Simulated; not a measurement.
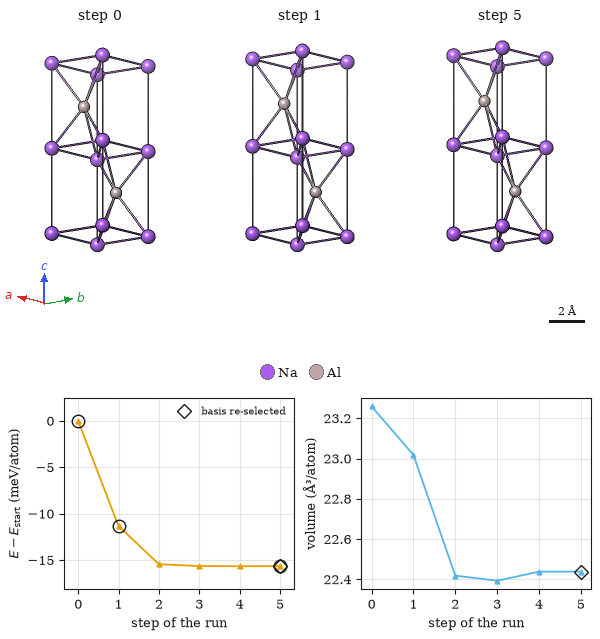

Frames of a relaxation of a crystal of NaAl (a generated structure, set up in P6_3/mmc), marked on the history of the run. The picture is a ball-and-stick view of the cell of the calculation, seen from a free direction.

Theory: DFT PBE, scalar-relativistic, plane waves, PAW.

Input file:
```yaml
crystal:
  lattice:
    - [3.2079029762, 0.0, 0.0]
    - [-1.6039514881, 2.7781254703, 0.0]
    - [0.0, 0.0, 10.4395726362]
  atoms:
    - { symbol: Na, position: [0.0, 0.0, 0.0] }
    - { symbol: Na, position: [0.0, 0.0, 0.5] }
    - { symbol: Al, position: [0.3333333333, 0.6666666667, 0.25] }
    - { symbol: Al, position: [0.6666666667, 0.3333333333, 0.75] }
basis:
  ecutwfc: 420
kpoints:
  mp_grid: { grid: [18, 18, 6] }
hamiltonian:
  xc: pbe
scf:
  occupations: { method: gaussian, width: 0.1 }
output:
  forces: true
  stress: true
  eigenvalues: true
relax:
  adjacent_minimum: "off"
  f_tol: 0.01
  max_steps: 80
  cell: { stress_tol: 0.05 }
```

Command:
```bash
dft run input.yaml --threads 1 --pin off --max-ram 2048MiB --backend cpu --events-out ev --progress --plain --runs-dir out
```

Question: What happens along the run?

Answer: The atoms keep their places relative to the cell (all moves are under 0.005 Å). The volume changes by −3.5 %, with a = b 3.208 → 3.079 Å (−4.0 %), c 10.440 → 10.935 Å (+4.7 %). Some distances before and after: Na1–Na1 3.208 → 3.079 Å, Na1–Al3 3.200 → 3.261 Å. Bond angles that change, for instance: Na1–Al3–Na2 109.3° → 113.9°, Na1–Al3–Na1 60.2° → 56.3°, Na1–Al3–Na2 146.4° → 148.4°. The space group stays P6_3/mmc (No. 194). The energy falls by 15.7 meV per atom in 4 accepted moves (5 points after the start). All forces vanish by symmetry, so only the cell relaxes. The pressure goes from −0.40 to −0.01 GPa. The SCF was repeated once at an unchanged geometry on a basis and grid sized afresh for the cell, which shifted the energy by less than 0.05 meV per atom at most. Energy changes below include the shifts from bases selected anew. From step 0 to 1: volume −1.0 %, energy −11.3 meV per atom. From step 1 to 5: volume −2.5 %, energy −4.3 meV per atom.

Run time: the PBE cell relaxation behind this (4 atoms in its input) needed 59 s of wall time on one thread of Arm Neoverse V1, with a peak memory of 0.47 GiB. The host was shared, so the time is rough. The program was a development build.
